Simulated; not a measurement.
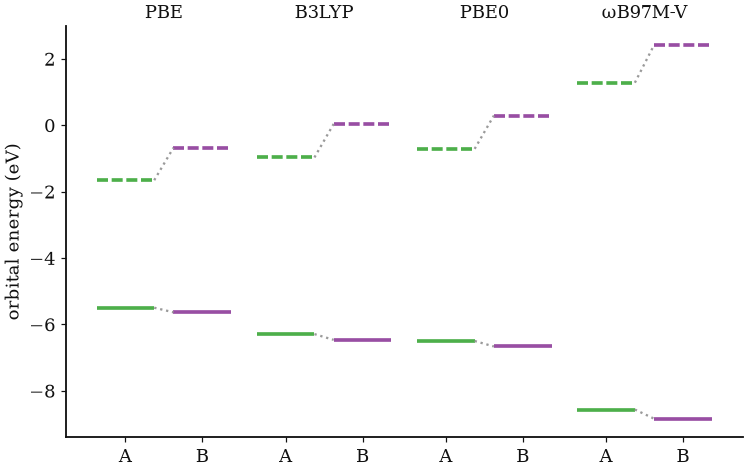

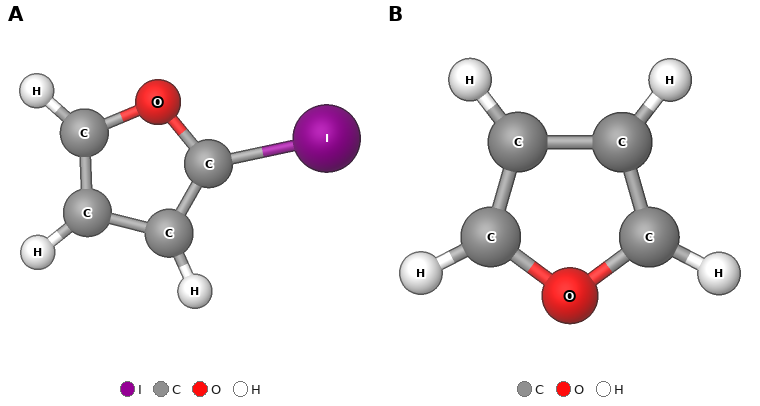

One change: A, C₄H₃IO (SMILES Ic1ccco1), becomes B, C₄H₄O (SMILES c1ccoc1). I on C is replaced by H. HOMO (solid) and LUMO (dashed) computed in def2-TZVPP at PBE0-D4/def2-TZVP geometries, both minima by their frequencies, gas phase. Empty levels above zero depend strongly on the basis.

Q: What does the change do to HOMO and LUMO?

A: PBE: the HOMO falls by 0.14 eV, the LUMO rises by 0.98 eV, and the separation goes from 3.84 to 4.96 eV. B3LYP: the HOMO falls by 0.17 eV, the LUMO rises by 1.01 eV, and the separation goes from 5.32 to 6.51 eV. PBE0: the HOMO falls by 0.16 eV, the LUMO rises by 1.00 eV, and the separation goes from 5.79 to 6.96 eV. ωB97M-V: the HOMO falls by 0.28 eV, the LUMO rises by 1.14 eV, and the separation goes from 9.85 to 11.26 eV.

Q: Do the functionals agree on the effect?

A: They agree on the direction for both levels; the HOMO shift lies between −0.28 and −0.14 eV and the LUMO shift between 0.98 and 1.14 eV, while the separations themselves differ by up to 6.3 eV between functionals.

Caveats: core potentials past krypton; spin-orbit coupling is left out, and with I it can shift these values.
